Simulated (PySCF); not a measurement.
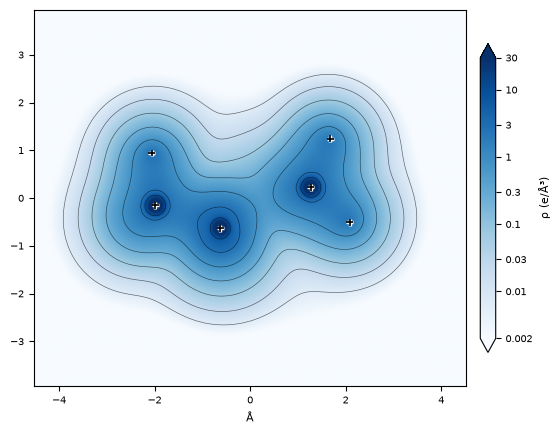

The total electron density on a plane through atoms (crosses mark nuclei in the plane).

Level of theory: PBE0/pcSseg-1, SCF density, gas phase, non-relativistic in PySCF 2.14.0.

Candidates:
A. C₄H₁₀N₂ (SMILES CN1CCN1C)
B. C₅H₉FO (SMILES CC(C)(C)C(=O)F)
C. C₆H₁₄O₂P (charge −1)

Q: Which system is this?

A: Candidate A: C₄H₁₀N₂ on the plane of atoms N5, C6 and H15, which holds C, N and H. C–N (1.44 Å): ρ is about 2 e/Å³ halfway. C–H (1.09 Å): ρ at the midpoint is about 2 e/Å³.

Cost: 3 timed runs behind this (PBE0/pcSseg-1 NMR shielding; inputs of 16 to 23 atoms) took 20 to 63 s of wall time each, on one thread (processor not recorded).
